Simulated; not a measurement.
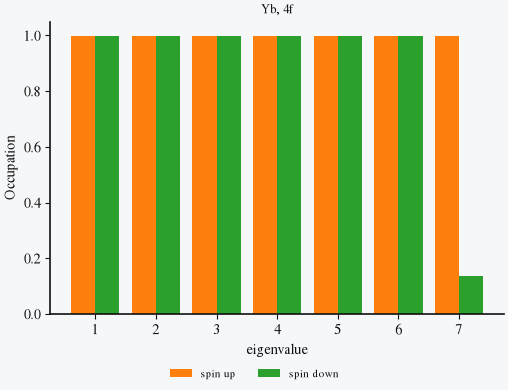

Eigenvalues of the local occupation matrix of the f shell (Löwdin-orthogonalised atomic projectors).

The input:

```
crystal:
  lattice:
    - [1.99459404, 1.1515794, 7.24113749]
    - [-1.99459404, 1.1515794, 7.24113749]
    - [0.0, -2.30315881, 7.24113749]
  atoms:
    - { symbol: K, position: [0.5, 0.5, 0.5] }
    - { symbol: Yb, position: [0.0, 0.0, 0.0], spin: 1.0 }
    - { symbol: S, position: [0.2667, 0.2667, 0.2667] }
    - { symbol: S, position: [0.7333, 0.7333, 0.7333] }
basis:
  ecutwfc: 420
kpoints:
  mp_grid: { grid: [6, 6, 6] }
hamiltonian:
  xc: pbe
  hubbard: { sites: [{ species: Yb, l: f, u_eff: 6.0 }] }
scf:
  occupations: { method: gaussian, width: 0.1 }
  lower_state_search: "off"
output:
  forces: true
  stress: true
  eigenvalues: true
  populations: true
  hubbard: { sites: [{ species: Yb, l: f }] }
magnetization:
  spin_polarized: true
```

Run as:
```bash
dft run input.yaml --threads 8 --pin off --max-ram 14336MiB --backend cpu --events-out ev --progress --plain --runs-dir out
```

### How many states of the shell are filled, counting eigenvalues over 0.6?

Counting eigenvalues over 0.6 as filled, Yb has 13 filled f states (f¹³), 7 up and 6 down; the eigenvalues sum to 13.1. The small eigenvalues come from mixing with neighbours' orbitals.

The run may have settled in a state above the lowest, so this need not be the ground state. The k mesh is coarse for this system. Spin-orbit coupling is left out, which matters for Yb. Open shells can settle in several states, and this one need not be the lowest.

A run of the PBE+U single point behind this (4 atoms in its input) took 2.9 s of wall time on 8 threads of Intel Xeon Platinum 8488C (Sapphire Rapids), with a peak memory of 0.75 GiB. The host was shared, and the program was a development build.
